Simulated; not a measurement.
# NaCaF3 (built on the sites of a database entry of CsCaF3): phonon inputs changed

Wanted: the effect of changed and faulty phonon settings on NaCaF3 (built on the sites of a database entry of CsCaF3).

Main program and level: unnamed code; DFT PBE+D3(BJ), scalar-relativistic, plane waves, PAW.

The structure was built from a prototype and need not be the compound's stable phase.

### 1. The structure

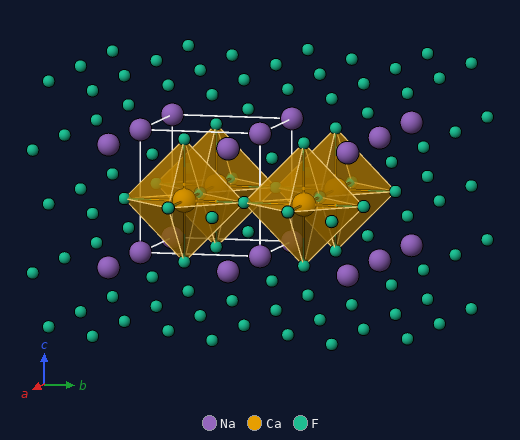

The starting structure, seen slightly off an axis (sodium purple, calcium orange, fluorine teal). 2×2×1 cells are drawn. Some periodic images of atoms are drawn too.

### 2. Zone-centre response

The cell comes from relaxations at this level that are not shown. The zone centre comes first: it holds the modes that light can see, as far as symmetry allows. The response to a homogeneous field gives the Born charges and the dielectric tensor, and its change with displacement the Raman tensors.

input.yaml reads:

```yaml
crystal:
  lattice:
    - [4.3977833632, 0.0, 0.0]
    - [0.0, 4.3977833632, 0.0]
    - [0.0, 0.0, 4.3977833632]
  atoms:
    - { symbol: Na, position: [0.0, 0.0, 0.0] }
    - { symbol: Ca, position: [0.5, 0.5, 0.5] }
    - { symbol: F, position: [0.0, 0.5, 0.5] }
    - { symbol: F, position: [0.5, 0.0, 0.5] }
    - { symbol: F, position: [0.5, 0.5, 0.0] }
kpoints:
  mp_grid: { grid: [6, 6, 6] }
hamiltonian:
  xc: pbe
  dispersion: d3bj
scf:
  occupations: { method: fixed }
output:
  eigenvalues: true
phonons:
  method: dfpt
  dielectric: true
  rigid_motions: translations
  raman: true
```

Run with:

```sh
$ dft run input.yaml --threads 4 --pin off --max-ram 7168MiB --backend cpu --events-out ev --progress --plain --runs-dir out
```

Numbers of over 12 decimals in the logs are rounded to 6 here.

Output:

```text
Engine: dft, aarch64-unknown-linux-gnu
Pseudopotentials: kind: paw
Pseudopotential: Na, paw, valence charge 9, recommended cutoff 420 eV (normal), Na.paw
Pseudopotential: Ca, paw, valence charge 10, recommended cutoff 420 eV (normal), Ca.paw
Pseudopotential: F, paw, valence charge 7, recommended cutoff 420 eV (normal), F.paw
Functional definition: PBE
  parameter kappa = 0.804
  parameter beta = 0.066725
  exchange = pbe_x(kappa = kappa, mu = beta*pi^2/3)
  correlation = pbe_c(beta = beta)
Crystal: 5 atoms, lattice volume = 85.055 Å³
Basis set: ecut = 420 eV, 1743 PW (Γ), exchange–correlation on 60×60×60 points (8 copies of the dense FFT grid, shifted against one another)
Bands: 25, of which v1, the nominal top of the filled ones, is band 20 counted from 1 (19 counted from 0)
Symmetry: 48 space group operations
k-points: 80 of 216 (irreducible under 2 space group operations, time reversal used)
Non-local potential: Na, projectors of the file, l = 0: 3, l = 1: 2, l = 2: 1
Non-local potential: Ca, projectors of the file, l = 0: 3, l = 1: 2, l = 2: 2
Non-local potential: F, projectors of the file, l = 0: 2, l = 1: 2, l = 2: 1
PAW form: soft (Blöchl's): semilocal exchange-correlation on the pseudo side does not see the compensation charge
PAW one-centre angular grid: Na, 110 points (default); XC on 64 Gauss nodes
PAW one-centre angular grid: Ca, 110 points (default); XC on 64 Gauss nodes
PAW one-centre angular grid: F, 110 points (default); XC on 64 Gauss nodes
Initial density: superposition of atomic densities (neutral atoms: chi_scale 0, normalization atom), corrected by the library's trained network
Initial wavefunctions: pseudopotential atomic-orbital guess
Functional: x = pbe(κ = 0.804, μ = 0.219515), c = pbe(β = 0.066725)
SCF iter   1: F=—  HF=-5736.962900 eV  |F-HF|=—  |Δ(HF+E_count)|=         —  Δρ=6.22e-4  dr2=2.10e-4  ethr=1.77e-3  ⟨swp⟩=4.9  Hψ=8786  notcnv=0  defer=184
preconditioner: auto → Resta (q_TF=auto, 2.406 Å⁻¹)  ε∞=2.6  [insulator: Δε(μ)=5.061 eV  Ē_g=19.089 eV  n_scr=18 (ndim 8)  ℏωp=24.2 eV  f_vac=0.245  ε∞_Penn≈2.6]
SCF iter   2: F=—  HF=-5736.963161 eV  |F-HF|=—  |Δ(HF+E_count)|=   2.60e-4  Δρ=3.22e-4  dr2=7.10e-5  ethr=5.25e-7  ⟨swp⟩=2.5  Hψ=4456  notcnv=0  defer=238
SCF iter   3: F=—  HF=-5736.963330 eV  |F-HF|=—  |Δ(HF+E_count)|=   1.69e-4  Δρ=2.23e-4  dr2=3.33e-5  ethr=1.77e-7  ⟨swp⟩=2.0  Hψ=3520  notcnv=0  defer=225
SCF iter   4: F=—  HF=-5736.963341 eV  |F-HF|=—  |Δ(HF+E_count)|=   1.11e-5  Δρ=4.14e-5  dr2=1.96e-6  ethr=8.33e-8  ⟨swp⟩=2.0  Hψ=2679  notcnv=0  defer=138
SCF iter   5: F=—  HF=-5736.963345 eV  |F-HF|=—  |Δ(HF+E_count)|=   3.62e-6  Δρ=1.34e-5  dr2=1.27e-7  ethr=4.91e-9  ⟨swp⟩=2.1  Hψ=2733  notcnv=0  defer=81
SCF iter   6: F=—  HF=-5736.963345 eV  |F-HF|=—  |Δ(HF+E_count)|=   3.34e-7  Δρ=2.75e-6  dr2=1.05e-8  ethr=3.17e-10  ⟨swp⟩=2.1  Hψ=2644  notcnv=0  defer=82
SCF iter   7: F=—  HF=-5736.963345 eV  |F-HF|=—  |Δ(HF+E_count)|=   8.10e-9  Δρ=5.00e-7  dr2=2.07e-10  ethr=2.63e-11  ⟨swp⟩=2.6  Hψ=3423  notcnv=0  defer=82
SCF iter   8: F=-5736.963345 eV  HF=-5736.963345 eV  |F-HF|=2.73e-12  |Δ(HF+E_count)|=  3.44e-10  Δρ=1.04e-7  dr2=6.08e-12  ethr=1.00e-12  ⟨swp⟩=11.3  Hψ=12912  notcnv=0
SCF 1 converged in 8 iterations: F = -5736.963345 eV  dr2 = 6.08e-12
  greatest PAW one-centre occupation: 0.999 electrons in one spin orbital (limit 2), on the Na atom at site 0 (counted from 0), in its partial waves of l = 0
DFPT response loops at Γ: preconditioner auto → none (the input reference at scf.mixing.eps_inf says where Resta's filter doesn't serve); β = 0.50; Broyden in place of MSR1
── the response to a field inside a basis, on 6×6×6 k-points: an SCF that follows is theirs, and a resumed run solves both again ──
Bands: 21, of which v1, the nominal top of the filled ones, is band 20 counted from 1 (19 counted from 0)
k-points: 10 of 216
Initial density: handed on by an earlier stage of this run
Initial wavefunctions: pseudopotential atomic-orbital guess (no wavefunctions were taken with the density)
Eigensolver: Dense (10 Hₖ)
SCF iter   1: F=—  HF=-5736.957005 eV  |F-HF|=—  |Δ(HF+E_count)|=         —  Δρ=4.93e-4  dr2=4.21e-5  ethr=1.00e-1
preconditioner: auto → Resta (q_TF=auto, 2.406 Å⁻¹)  ε∞=3.0  [insulator: Δε(μ)=5.351 eV  Ē_g=16.980 eV  n_scr=18 (ndim 8)  ℏωp=24.2 eV  f_vac=0.248  ε∞_Penn≈3.0]
SCF iter   2: F=—  HF=-5736.956998 eV  |F-HF|=—  |Δ(HF+E_count)|=   7.80e-6  Δρ=1.71e-4  dr2=1.16e-5  ethr=1.05e-7
SCF iter   3: F=—  HF=-5736.956997 eV  |F-HF|=—  |Δ(HF+E_count)|=   2.02e-7  Δρ=9.10e-5  dr2=1.53e-6  ethr=2.91e-8
SCF iter   4: F=—  HF=-5736.956998 eV  |F-HF|=—  |Δ(HF+E_count)|=   2.01e-7  Δρ=3.17e-6  dr2=5.72e-9  ethr=3.81e-9
SCF iter   5: F=—  HF=-5736.956998 eV  |F-HF|=—  |Δ(HF+E_count)|=   3.20e-9  Δρ=1.10e-6  dr2=1.05e-9  ethr=1.43e-11
SCF iter   6: F=-5736.956998 eV  HF=-5736.956998 eV  |F-HF|=1.55e-11  |Δ(HF+E_count)|=  4.03e-10  Δρ=2.12e-7  dr2=5.03e-11  ethr=2.62e-12
SCF 1 converged in 6 iterations: F = -5736.956998 eV  dr2 = 5.03e-11
DFPT response loops at Γ: mixed as the last ones told, above
DFPT response loops at Γ: mixed as the last ones told, above
DFPT response loops at Γ: mixed as the last ones told, above
SCF converged after 8 iterations
Free energy (F): -5736.963345 eV
Harris-Foulkes:  -5736.963345 eV  (|F-HF|=2.73e-12)
Internal energy: -5736.963345 eV  (E = F + TS)
E sigma→0 (E₀):  -5736.963345 eV
Fermi energy:    0.415841 eV
--- Per-component energies (eV) ---
  E_band       = -506.116179
  E_kinetic    = 1022.220221
  E_local      = -4004.976808  (includes V_loc(G=0)·N_el)
  E_nonlocal   = 398.549848
  E_hartree    = 1456.337904
  E_xc         = -418.493072
  E_vxc        = -531.754181  (∫ρ·V_xc dr)
  E_paw        = -1723.245064  (= ΣΔE_a)
  E_vpaw       = -302.837096  (= ΣTr[D̂ρ^β])
  E_aug_tail   = 0.005964  (compensation charges beyond the density's cutoff)
  E_ewald      = -2466.737043
  E_disp       = -0.625295  (pairwise vdW)
  E_smearing   = -0.000000  (= −TS)
  E_closure    = -0.000000  (closes the sum)
  Σ components = -5736.963345   (vs F -5736.963345, Δ=0.00e0)
--- Band table (eV; the first three rows and the last of 80) ---
  k-point 0: bands = [... 16 lower, 0.0104, 0.2549, 0.2549, 0.2549, 5.4838, 9.8434, 9.8434, 9.8434, ... 1 higher]
  k-point 1: bands = [... 16 lower, -0.0185, -0.0162, 0.2359, 0.2359, 5.8187, 9.8764, 9.9494, 9.9494, ... 1 higher]
  k-point 2: bands = [... 16 lower, -0.1566, -0.0698, 0.2123, 0.2123, 6.6790, 9.5100, 9.9447, 10.1485, ... 1 higher]
  k-point 79: bands = [... 16 lower, -0.9526, 0.4158, 0.4158, 0.4158, 8.8297, 10.3561, 10.3561, 10.3561, ... 1 higher]
--- Phonons (Γ-DFPT): 4 representative perturbations + reference, on 80 of 216 k-points (Σ response iterations 15) ---
  k mesh reduced under 2 symmetry operations, with k and −k counted as one. Each operation leaves every solved perturbation unchanged. A smaller set is not considered because the run solves the response to a homogeneous field
  ASR residual: 3.756e-3 → 0.000e0 eV/Å²; symmetrization residual: 5.301e-6 eV/Å²
  pairwise dispersion correction: d3bj (s6 = 1.0, s8 = 0.7875, a1 = 0.4289, a2_bohr = 4.4407), with the weights of each atom's references fixed at the reference crystal's, and the forces and stress that the weights' published response gives there kept as a pressure on the atom's counted neighbours (hamiltonian.dispersion)
  ASR residual per site (eV/Å²): 1.36e-3 1.89e-3 3.76e-3 3.76e-3 3.76e-3
  Γ frequencies (cm⁻¹): -124.58 -124.58 -124.58 -67.91 -67.91 -67.91 0.00 0.00 0.00 182.66 182.66 182.66 448.30 448.30 448.30
  ε∞ (high-frequency dielectric tensor):
        1.955781    -0.000000     0.000000
       -0.000000     1.955781    -0.000000
        0.000000     0.000000     1.955781
  softest optical mode at Γ: -124.58 cm⁻¹; the repairs (sum rule, projections) moved no ω² at Γ by more than (7.41 cm⁻¹)²
  Born effective charges Z* (e; rows j = field, columns β = displacement):
    site 0:
         1.17069   -0.00000    0.00000
        -0.00000    1.17069    0.00000
         0.00000   -0.00000    1.17069
    site 1:
         2.27367    0.00000   -0.00000
         0.00000    2.27367    0.00000
         0.00000    0.00000    2.27367
    site 2:
        -1.70772    0.00000    0.00000
        -0.00000   -0.86832    0.00000
         0.00000    0.00000   -0.86832
    site 3:
        -0.86832    0.00000    0.00000
        -0.00000   -1.70772   -0.00000
         0.00000    0.00000   -0.86832
    site 4:
        -0.86832   -0.00000    0.00000
         0.00000   -0.86832   -0.00000
         0.00000    0.00000   -1.70772
  Z* charge neutrality: 1.547e-5 e pre-enforcement
  k-mesh period / interband length: 26.4 Å / 0.99 Å = 26.75 at k = (0.0000, 0.0000, 0.0000), direct gap 5.229 eV — 14 or more, which is no proof of convergence
  Raman tensors (in the event stream and the table raman_tensors.tsv): an entry may err by 4.1e-4 Å², one of the second-order susceptibility by 2.6e-20 pm/V (basis, points and sum rule); their sum over the sites missed zero by 5.876e-21 Å² ahead of its enforcement
  optical modes at Γ without the LO–TO term, one row a degenerate level:
      ω (cm⁻¹)  modes    IR ((D/Å)²/amu)  static Raman (Å⁴/amu)  depolarisation
       -124.58      3             9.9042                 0.0000               —
        -67.91      3             0.0000                 0.0000               —
        182.66      3             2.1092                 0.0000               —
        448.30      3            17.1581                 0.0000               —
  optical modes at Γ + LO–TO along q̂ = [1.0000, 0.0000, 0.0000]:
      ω (cm⁻¹)  modes    IR ((D/Å)²/amu)  static Raman (Å⁴/amu)  depolarisation
       -124.58      2             6.6028                 0.0000               —
        -67.91      3             0.0000                 0.0000               —
         93.32      1             0.8772                 0.0000               —
        182.66      2             1.4061                 0.0000               —
        212.25      1             0.9679                 0.0000               —
        448.30      2            11.4388                 0.0000               —
        538.27      1             7.8787                 0.0000               —
  optical modes at Γ + LO–TO along q̂ = [0.0000, 1.0000, 0.0000]:
      ω (cm⁻¹)  modes    IR ((D/Å)²/amu)  static Raman (Å⁴/amu)  depolarisation
       -124.58      2             6.6028                 0.0000               —
        -67.91      3             0.0000                 0.0000               —
         93.32      1             0.8772                 0.0000               —
        182.66      2             1.4061                 0.0000               —
        212.25      1             0.9679                 0.0000               —
        448.30      2            11.4388                 0.0000               —
        538.27      1             7.8787                 0.0000               —
  optical modes at Γ + LO–TO along q̂ = [0.0000, 0.0000, 1.0000]:
      ω (cm⁻¹)  modes    IR ((D/Å)²/amu)  static Raman (Å⁴/amu)  depolarisation
       -124.58      2             6.6028                 0.0000               —
        -67.91      3             0.0000                 0.0000               —
         93.32      1             0.8772                 0.0000               —
        182.66      2             1.4061                 0.0000               —
        212.25      1             0.9679                 0.0000               —
        448.30      2            11.4388                 0.0000               —
        538.27      1             7.8787                 0.0000               —
```

It took 3.8 min on 4 threads of Arm Neoverse N1, shared host; peak memory 1 GiB.

This step gave:

```
gap on the k-mesh                                       : 5.068 eV
volume per atom                                         : 17.01 Å³
sum-rule residual before enforcement                    : 0.003756 eV/Å²
miss of the charge sum rule                             : 1.55e-5 e
point group                                             : m-3m
highest optical mode at the zone centre (no LO-TO term) : 448.3 cm⁻¹
lowest optical zone-centre mode                         : -124.6 cm⁻¹
mean high-frequency dielectric constant                 : 1.956
largest Born charge (third of the trace)                : 2.274 e
top of the zone-centre spectrum with the field          : 538.3 cm⁻¹
```

Without the LO-TO term. Patterns of degenerate modes are one choice out of their space. Modes at Γ, with each element's share of the kinetic energy (negative means imaginary):

```csv
mode,frequency (cm⁻¹),symmetry,Na %,Ca %,F %
1,-124.6,T1u,66,0,34
2,-124.6,T1u,66,0,34
3,-124.6,T1u,66,0,34
4,-67.9,T2u,0,0,100
5,-67.9,T2u,0,0,100
6,-67.9,T2u,0,0,100
7,0.0,acoustic,19,33,47
8,0.0,acoustic,19,33,47
9,0.0,acoustic,19,33,47
10,182.7,T1u,15,41,45
11,182.7,T1u,15,41,45
12,182.7,T1u,15,41,45
13,448.3,T1u,0,26,74
14,448.3,T1u,0,26,74
15,448.3,T1u,0,26,74
```

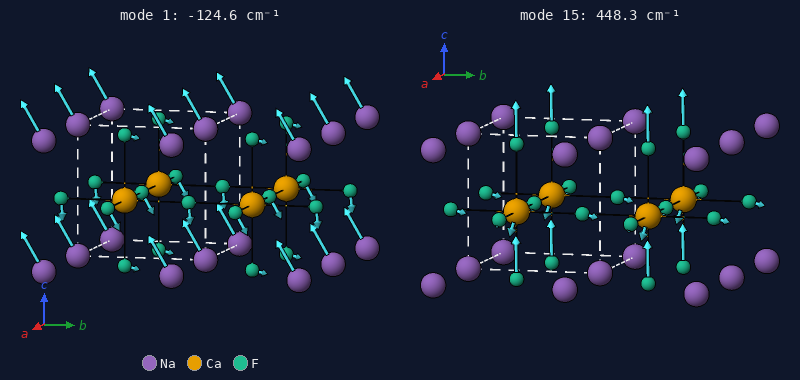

Displacement patterns of modes 1 and 15 at Γ; arrows are exaggerated. 2×2×1 cells are drawn. Some periodic images of atoms are drawn too.

Before it was imposed, the acoustic sum rule was missed by 0.0038 eV/Å² and the charge sum rule by 1.5e-5 e. Small misses are needed for a sound result but don't prove that mesh and cutoff are converged. The lowest optical mode is imaginary, 124.6i cm⁻¹, so the energy falls along it.

### 3. Phonons on a q mesh

Stability and thermal properties need the whole zone. Linear response on a 2×2×2 q mesh gives force constants as far as a supercell of that size would, and the tensors from the zone-centre run are typed in so that the long-range dipole term is interpolated apart.

input.yaml, the sections that differ from step 2:

```yaml
phonons:
  method: dfpt
  qmesh: [2, 2, 2]
  temperatures: { t_max: 1000, t_step: 50 }
  qpath:
    path:
      - [[0.0, 0.0, 0.0], [0.0, 0.5, 0.0], [0.5, 0.5, 0.0], [0.0, 0.0, 0.0], [0.5, 0.5, 0.5], [0.0, 0.5, 0.0]]
      - [[0.5, 0.5, 0.5], [0.5, 0.5, 0.0]]
    npoints: 10
  non_analytic_term:
    high_frequency_dielectric_tensor: [[1.9558, 0.0, 0.0], [0.0, 1.9558, 0.0], [0.0, 0.0, 1.9558]]
    born_effective_charges:
      - { species: Na, tensor: [[1.1707, 0.0, 0.0], [0.0, 1.1707, 0.0], [0.0, 0.0, 1.1707]] }
      - { species: Ca, tensor: [[2.2737, 0.0, 0.0], [0.0, 2.2737, 0.0], [0.0, 0.0, 2.2737]] }
      - { species: F, tensor: [[-1.7077, 0.0, 0.0], [0.0, -0.8683, 0.0], [0.0, 0.0, -0.8683]] }
      - { species: F, tensor: [[-0.8683, 0.0, 0.0], [0.0, -1.7077, 0.0], [0.0, 0.0, -0.8683]] }
      - { species: F, tensor: [[-0.8683, 0.0, 0.0], [0.0, -0.8683, 0.0], [0.0, 0.0, -1.7077]] }
    source: "zone-centre run at this cell"
# crystal, kpoints, hamiltonian, scf, output: as in step 2
```

Output:

```text
[...]
Crystal: 5 atoms, lattice volume = 85.055 Å³
Basis set: ecut = 420 eV, 1743 PW (Γ), exchange–correlation on 60×60×60 points (8 copies of the dense FFT grid, shifted against one another)
Bands: 25, of which v1, the nominal top of the filled ones, is band 20 counted from 1 (19 counted from 0)
Symmetry: 48 space group operations
k-points: 20 of 216
[...]
SCF iter   1: F=—  HF=-5736.962914 eV  |F-HF|=—  |Δ(HF+E_count)|=         —  Δρ=6.18e-4  dr2=2.08e-4  ethr=1.77e-3  ⟨swp⟩=4.8  Hψ=2198  notcnv=0  defer=47
[...]
SCF iter   8: F=-5736.963345 eV  HF=-5736.963345 eV  |F-HF|=9.09e-13  |Δ(HF+E_count)|=  3.50e-10  Δρ=1.06e-7  dr2=6.22e-12  ethr=1.00e-12  ⟨swp⟩=9.9  Hψ=3447  notcnv=0
SCF 1 converged in 8 iterations: F = -5736.963345 eV  dr2 = 6.22e-12
[...]
NSCF: frozen V_eff on 20 k-points
[...]
DFPT response loops at q = (0, 0, 0) (fractional): preconditioner auto → none (the input reference at scf.mixing.eps_inf says where Resta's filter doesn't serve); β = 0.50; Broyden in place of MSR1
[...]
SCF converged after 8 iterations
Free energy (F): -5736.963345 eV
[...]
Internal energy: -5736.963345 eV  (E = F + TS)
E sigma→0 (E₀):  -5736.963345 eV
Fermi energy:    0.415841 eV
[...]
--- Band table (eV; the first three rows and the last of 20) ---
  k-point 0: bands = [... 16 lower, 0.0104, 0.2549, 0.2549, 0.2549, 5.4838, 9.8434, 9.8434, 9.8434, ... 1 higher]
  k-point 1: bands = [... 16 lower, -0.0185, -0.0162, 0.2359, 0.2359, 5.8187, 9.8764, 9.9494, 9.9494, ... 1 higher]
  k-point 2: bands = [... 16 lower, -0.1566, -0.0698, 0.2123, 0.2123, 6.6790, 9.5100, 9.9447, 10.1485, ... 1 higher]
  k-point 19: bands = [... 16 lower, -0.9526, 0.4158, 0.4158, 0.4158, 8.8297, 10.3561, 10.3561, 10.3561, ... 1 higher]
--- Phonons (Γ-DFPT): 4 representative perturbations + reference (Σ response iterations 15) ---
  ASR residual: 3.758e-3 → 0.000e0 eV/Å²; symmetrization residual: 5.403e-6 eV/Å²
[...]
ASR residual per site (eV/Å²): 1.36e-3 1.91e-3 3.76e-3 3.76e-3 3.76e-3
[...]
--- Phonons (arbitrary-q DFPT): 4 irreducible q on the 2×2×2 mesh ---
  q = [0.0000, 0.0000, 0.0000] (star 1, of the zone-centre solve; hermiticity 1.02e-6, symmetrization 3.58e-13): -124.58 -124.58 -124.58 -67.91 -67.91 -67.91 -0.00 -0.00 -0.00 182.66 182.66 182.66 448.30 448.30 448.30
  q = [0.0000, 0.0000, -0.5000] (star 3, 9 solved perturbations in 504 linear systems a pass and spin channel, the states on 64 of 216 k-point pairs; hermiticity 3.75e-7, symmetrization 3.26e-13): -111.88 -111.88 -65.58 -65.58 -35.03 103.31 103.31 113.70 137.45 144.92 144.92 350.63 447.70 447.70 472.00
[...]
sum rule: each row above includes the acoustic sum rule's correction from the zone centre's row sums; it moved no ω² by more than (7.33 cm⁻¹)²
  mesh force constants: q→R imaginary residual 6.29e-18; ASR residual 3.758e-3 → 0.000e0 eV/Å²; symmetrization residual 2.665e-14 eV/Å²
  interpolated dispersion: 63 rows × 15 modes
  density of states and harmonic sums: on the 14×14×14 q-mesh, interpolated from the force constants of a 2×2×2 supercell (with the dipole–dipole term of supplied tensors)
  largest difference from the sums on the solved wave vectors: F 1.29e-2 eV, S 1.22e-5 and C_V 1.60e-5 eV/K
  zero-point energy: 0.159678 eV/cell   skipped modes (ω ≤ 0): 632, of them read as no rigid motion or as one in doubt: 629 (5.240e0 modes/cell left out, lowest -137.52 cm⁻¹)   left out of the sums: 3.49e-1 of the cell's modes: C_V's classical limit lies that fraction below 3 k_B per atom; for a crystal, a wire or a layer, F and S can be off by more, and a phonons.interpolated_qmesh denser along its periods is the remedy for the sampling
```

Elapsed: 4.1 min, on 4 threads; peak memory 0.67 GiB.

Numbers from this step:

```
sum-rule residual before enforcement                    : 0.003758 eV/Å²
lowest frequency on the path                            : -137.5 cm⁻¹
highest frequency on the path or at a solved wavevector : 538.3 cm⁻¹
lowest mode on the q mesh (acoustic modes at Γ apart)   : -137.5 cm⁻¹
```

Frequencies (cm⁻¹) solved at each irreducible wavevector; negative means imaginary. Frequencies by wavevector, by row:

```csv
q in reciprocal lattice units,star,mode 1,mode 2,mode 3,mode 4,mode 13,mode 14,mode 15
0 0 0,1,-124.6,-124.6,-124.6,-67.9,448.3,448.3,448.3
0 0 -0.5,3,-111.9,-111.9,-65.6,-65.6,447.7,447.7,472
0 -0.5 -0.5,3,-136.9,-123.5,-123.5,-75.5,404.7,447.1,489
-0.5 -0.5 -0.5,1,-137.5,-137.5,-137.5,-115.5,404.4,404.4,505.4
```

Symmetry leaves 4 wavevectors to solve. The lowest mode among them, the acoustic zeros apart, lies at q = (-0.5, -0.5, -0.5) and is imaginary, 137.5i cm⁻¹, so the energy falls along it.

(Part 1 of 2 ends here.)

[Logs are printed without paths, hosts, clocks, repeated set-up lines and the standing remarks that a program may print on its own settings, such as how far it seeks lower states.]

[Hosts, paths, dates, database ids (printed as entryN), source tags and the programs' standing remarks are cut or masked in the printed files.]
